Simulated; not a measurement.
# TiGe: response at fixed volumes

Aim: for TiGe, find the volume at zero pressure and see how it responds at chosen volumes.

Method: DFT PBE, scalar-relativistic, plane waves, PAW.

## 1. The starting structure

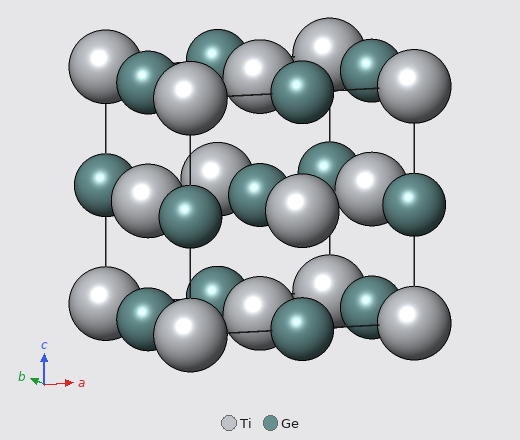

Start, viewed slightly off an axis; titanium light grey, germanium teal. Atoms on the faces are drawn again on the opposite ones. The cell drawn here is the conventional one.

Coordinates:

```
CELL_PARAMETERS angstrom
0.00000 2.66000 2.66000
2.66000 0.00000 2.66000
2.66000 2.66000 0.00000
ATOMIC_POSITIONS crystal
Ti 0.00000 0.00000 0.00000
Ge 0.50000 0.50000 0.50000
```

This is a trial structure built by rule; it need not be a known or stable form of this composition.

The cell is the ideal cubic rocksalt prototype; whether it is the stable structure of this composition wasn't checked.

## 2. Seeking zero pressure, try 1

File input.yaml:

```yaml
crystal:
  lattice:
    - [0.0, 2.66, 2.66]
    - [2.66, 0.0, 2.66]
    - [2.66, 2.66, 0.0]
  atoms:
    - { symbol: Ti, position: [0.0, 0.0, 0.0] }
    - { symbol: Ge, position: [0.5, 0.5, 0.5] }
basis:
  ecutwfc: 420
kpoints:
  mp_grid: { grid: [6, 6, 6] }
hamiltonian:
  xc: pbe
scf:
  occupations: { method: gaussian, width: 0.05 }
output:
  forces: true
  stress: true
  eigenvalues: true
```

On the command line:

```sh
dft run input.yaml --threads 4 --pin off --max-ram 12288MiB --backend cpu --events-out ev --progress --plain --runs-dir out
```

The log of the run, shortened:

```text
[...]
SCF converged after 6 iterations
Free energy (F): -6795.531019 eV
[...]
E sigma→0 (E₀):  -6795.529809 eV
Entropy (-TS):   -0.002419 eV (-1.209 meV/atom)
Fermi energy:    11.248757 eV
[...]
--- Forces (eV/Å), atoms counted from 1 ---
  atom   1  Ti    -0.00000000    -0.00000000    -0.00000000
  atom   2  Ge     0.00000000    -0.00000000    -0.00000000
[...]
--- Stress (GPa, compression-positive) ---
       -6.839890      -0.000000      -0.000000
       -0.000000      -6.839890       0.000000
        0.000000       0.000000      -6.839890
  P = ⅓ Tr σ = -6.8399 GPa (-68.399 kbar)
--- Band table (eV; the first three rows and the last of 16) ---
  k-point 0: bands = ["-45.9368", "-22.1739", "-22.1739", "-22.1739", "-12.5210", "-12.5210", "-12.4896", "-12.4896", "-12.4896", "0.9077", "11.4533", "11.4533", "11.4533", "11.7945", "11.7945", "14.2710", "14.2710"]
[...]
```

Run time: 0.48 s. Hardware: 4 threads of Oxide Virtual Turin-like (Zen 5), shared host; peak memory 0.36 GiB.

## 3. Coarse point 2 of the search for the rest volume

input.yaml: that of step 2 with these lines changed.

```diff
@@ -2,5 +2,5 @@
   lattice:
-    - [0.0, 2.66, 2.66]
-    - [2.66, 0.0, 2.66]
-    - [2.66, 2.66, 0.0]
+    - [0.0, 2.6084689718, 2.6084689718]
+    - [2.6084689718, 0.0, 2.6084689718]
+    - [2.6084689718, 2.6084689718, 0.0]
   atoms:
```

On the command line:

```sh
dft run input.yaml --threads 4 --pin off --max-ram 12288MiB --backend cpu --events-out ev --progress --plain --runs-dir out
```

The log of the run, shortened:

```text
[...]
SCF converged after 6 iterations
Free energy (F): -6795.588811 eV
[...]
E sigma→0 (E₀):  -6795.587566 eV
Entropy (-TS):   -0.002490 eV (-1.245 meV/atom)
Fermi energy:    12.109852 eV
[...]
--- Forces (eV/Å), atoms counted from 1 ---
  atom   1  Ti    -0.00000000    -0.00000000     0.00000000
  atom   2  Ge     0.00000000    -0.00000000    -0.00000000
[...]
--- Stress (GPa, compression-positive) ---
       -1.512686       0.000000      -0.000000
        0.000000      -1.512686      -0.000000
       -0.000000       0.000000      -1.512686
  P = ⅓ Tr σ = -1.5127 GPa (-15.127 kbar)
--- Band table (eV; the first three rows and the last of 16) ---
  k-point 0: bands = ["-44.9406", "-21.1865", "-21.1865", "-21.1865", "-11.6796", "-11.6796", "-11.6436", "-11.6436", "-11.6436", "1.4729", "12.3074", "12.3074", "12.3074", "12.7110", "12.7110", "15.3438", "15.3438"]
[...]
```

Wall time 0.5 s (4 threads of Oxide Virtual Turin-like (Zen 5), shared host); peak memory 0.34 GiB.

## 4. Seeking zero pressure, try 3

input.yaml: that of step 3 with these lines changed.

```diff
@@ -2,5 +2,5 @@
   lattice:
-    - [0.0, 2.6084689718, 2.6084689718]
-    - [2.6084689718, 0.0, 2.6084689718]
-    - [2.6084689718, 2.6084689718, 0.0]
+    - [0.0, 2.5961657854, 2.5961657854]
+    - [2.5961657854, 0.0, 2.5961657854]
+    - [2.5961657854, 2.5961657854, 0.0]
   atoms:
```

On the command line:

```sh
dft run input.yaml --threads 4 --pin off --max-ram 12288MiB --backend cpu --events-out ev --progress --plain --runs-dir out
```

The log of the run, shortened:

```text
[...]
SCF converged after 6 iterations
Free energy (F): -6795.591240 eV
[...]
E sigma→0 (E₀):  -6795.590009 eV
Entropy (-TS):   -0.002462 eV (-1.231 meV/atom)
Fermi energy:    12.325386 eV
[...]
--- Forces (eV/Å), atoms counted from 1 ---
  atom   1  Ti    -0.00000000     0.00000000    -0.00000000
  atom   2  Ge     0.00000000    -0.00000000     0.00000000
[...]
--- Stress (GPa, compression-positive) ---
       -0.013820       0.000000       0.000000
        0.000000      -0.013820      -0.000000
       -0.000000       0.000000      -0.013820
  P = ⅓ Tr σ = -0.0138 GPa (-0.138 kbar)
--- Band table (eV; the first three rows and the last of 16) ---
  k-point 0: bands = ["-44.6920", "-20.9401", "-20.9401", "-20.9401", "-11.4717", "-11.4717", "-11.4344", "-11.4344", "-11.4344", "1.6149", "12.5200", "12.5200", "12.5200", "12.9397", "12.9397", "15.6124", "15.6124"]
[...]
```

Wall time 0.48 s (4 threads of Oxide Virtual Turin-like (Zen 5), shared host); peak memory 0.36 GiB.

Symmetry fixes shape and atoms, so only the volume is sought, on a coarse mesh:

| try | volume (Å³/atom) | pressure (GPa) |
| --- | --- | --- |
| 1 | 18.821 | -6.84 |
| 2 | 17.748 | -1.51 |
| 3 | 17.498 | -0.01 |

## 5. Single point at 1.000 V0

File input.yaml:

```yaml
crystal:
  lattice:
    - [0.0, 2.5962, 2.5962]
    - [2.5962, 0.0, 2.5962]
    - [2.5962, 2.5962, 0.0]
  atoms:
    - { symbol: Ti, position: [0.0, 0.0, 0.0] }
    - { symbol: Ge, position: [0.5, 0.5, 0.5] }
basis:
  ecutwfc: 420
kpoints:
  mp_grid: { grid: [10, 10, 10] }
hamiltonian:
  xc: pbe
scf:
  occupations: { method: fermi_dirac, width: 0.15 }
output:
  forces: true
  stress: true
  eigenvalues: true
```

On the command line:

```sh
dft run input.yaml --threads 4 --pin off --max-ram 12288MiB --backend cpu --events-out ev --progress --plain --runs-dir out
```

The log of the run, shortened:

```text
Warning: RAYON_NUM_THREADS=4 ignored (pool sized by the plan → 4); use --threads N
band count auto-derived: 18 (N_el = 26.0; filled up to band 13; 17 by the electrons, moments and atoms)
[...]
Pseudopotentials: kind: paw
Pseudopotential: Ti, paw, valence charge 12, recommended cutoff 420 eV (normal), Ti.paw
Pseudopotential: Ge, paw, valence charge 14, recommended cutoff 420 eV (normal), Ge.paw
Functional definition: PBE
[...]
Crystal: 2 atoms, lattice volume = 34.998 Å³
Basis set: ecut = 420 eV, 701 PW (Γ), exchange–correlation on 50×50×50 points (8 copies of the dense FFT grid, shifted against one another)
Bands: 18, of which v1, the nominal top of the filled ones, is band 13 counted from 1 (12 counted from 0)
Symmetry: 48 space group operations
Space group: Fm-3m (ITA 225), of the structure as read, at distance tolerance 3.3e-5 Å
k-points: 47 of 1000
[...]
SCF iter   6: F=-6795.626323 eV  HF=-6795.626323 eV  |F-HF|=1.09e-9  |Δ(HF+E_count)|=   9.05e-7  Δρ=1.17e-5  dr2=3.93e-8  ethr=3.85e-10  ⟨swp⟩=5.0  Hψ=3494  notcnv=0
[...]
SCF converged after 6 iterations
Free energy (F): -6795.626323 eV
[...]
E sigma→0 (E₀):  -6795.596643 eV
Entropy (-TS):   -0.059360 eV (-29.680 meV/atom)
Fermi energy:    12.373381 eV
[...]
--- Forces (eV/Å), atoms counted from 1 ---
  atom   1  Ti    -0.00000000     0.00000000     0.00000000
  atom   2  Ge     0.00000000    -0.00000000     0.00000000
[...]
--- Stress (GPa, compression-positive) ---
        0.194821      -0.000000       0.000000
        0.000000       0.194821      -0.000000
        0.000000      -0.000000       0.194821
  P = ⅓ Tr σ = 0.1948 GPa (1.948 kbar)
--- Band table (eV; the first three rows and the last of 47) ---
  k-point 0: bands = ["-44.7007", "-20.9484", "-20.9484", "-20.9484", "-11.4690", "-11.4690", "-11.4317", "-11.4317", "-11.4317", "1.6154", "12.5149", "12.5149", "12.5149", "12.9337", "12.9337", "15.6129", "15.6129", "15.6129"]
[...]
```

Wall time 0.73 s (4 threads of Oxide Virtual Turin-like (Zen 5), shared host); peak memory 0.38 GiB.

## 6. Phonons at Γ at 1.000 V0

input.yaml: that of step 5 with these lines changed.

```diff
@@ -17,4 +17,5 @@
 output:
-  forces: true
-  stress: true
   eigenvalues: true
+phonons:
+  method: dfpt
+  eigenvectors: true
```

On the command line:

```sh
dft run input.yaml --threads 4 --pin off --max-ram 12288MiB --backend cpu --events-out ev --progress --plain --runs-dir out
```

The log of the run, shortened:

```text
Warning: RAYON_NUM_THREADS=4 ignored (pool sized by the plan → 4); use --threads N
band count auto-derived: 18 (N_el = 26.0; filled up to band 13; 17 by the electrons, moments and atoms)
[...]
Pseudopotentials: kind: paw
Pseudopotential: Ti, paw, valence charge 12, recommended cutoff 420 eV (normal), Ti.paw
Pseudopotential: Ge, paw, valence charge 14, recommended cutoff 420 eV (normal), Ge.paw
Functional definition: PBE
[...]
Crystal: 2 atoms, lattice volume = 34.998 Å³
Basis set: ecut = 420 eV, 701 PW (Γ), exchange–correlation on 50×50×50 points (8 copies of the dense FFT grid, shifted against one another)
Bands: 18, of which v1, the nominal top of the filled ones, is band 13 counted from 1 (12 counted from 0)
Symmetry: 48 space group operations
k-points: 102 of 1000 (irreducible under 8 space group operations, time reversal used)
[...]
Free energy (F): -6795.626323 eV
[...]
E sigma→0 (E₀):  -6795.596642 eV
Entropy (-TS):   -0.059361 eV (-29.681 meV/atom)
Fermi energy:    12.373429 eV
[...]
--- Band table (eV; the first three rows and the last of 102) ---
  k-point 0: bands = ["-44.7006", "-20.9483", "-20.9483", "-20.9483", "-11.4687", "-11.4687", "-11.4314", "-11.4314", "-11.4314", "1.6155", "12.5149", "12.5149", "12.5149", "12.9338", "12.9338", "15.6130", "15.6130", "15.6130"]
[...]
--- Phonons (Γ-DFPT): 2 representative perturbations + reference, on 102 of 1000 k-points (Σ response iterations 6) ---
  k mesh reduced under 8 symmetry operations, with k and −k counted as one. Each operation leaves every solved perturbation unchanged. A smaller set is not used because it would not reduce the number of displacements times k-points to solve
  ASR residual: 7.861e-4 → 0.000e0 eV/Å²; symmetrization residual: 1.617e-6 eV/Å²
  ASR residual per site (eV/Å²): 7.86e-4 3.18e-7
  Γ frequencies (cm⁻¹): 0.00 0.00 0.00 287.03 287.03 287.03
  non-analytic LO–TO correction: not included (Born effective charges unavailable; polar crystals: no LO–TO splitting at Γ)
```

Wall time 6.3 s (4 threads of Oxide Virtual Turin-like (Zen 5), shared host); peak memory 0.56 GiB.

The optical modes at Γ, the three translations left out (i: imaginary):

| cm⁻¹ | THz | modes |
| --- | --- | --- |
| 287 | 8.60 | 3 |

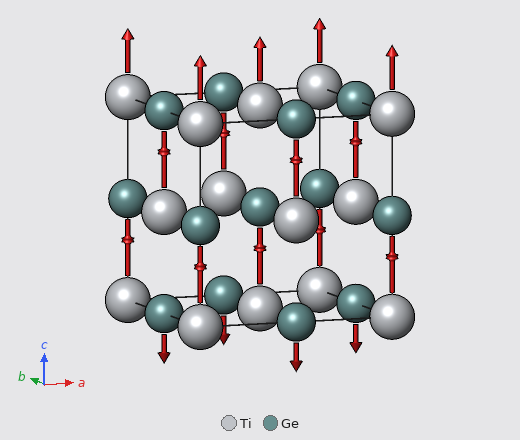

Displacements in the lowest optical mode (287 cm⁻¹), as red arrows in proportion to each atom's move. It is one member of a degenerate level, so its direction within the level is arbitrary.

(Part 1 of 2 ends here.)
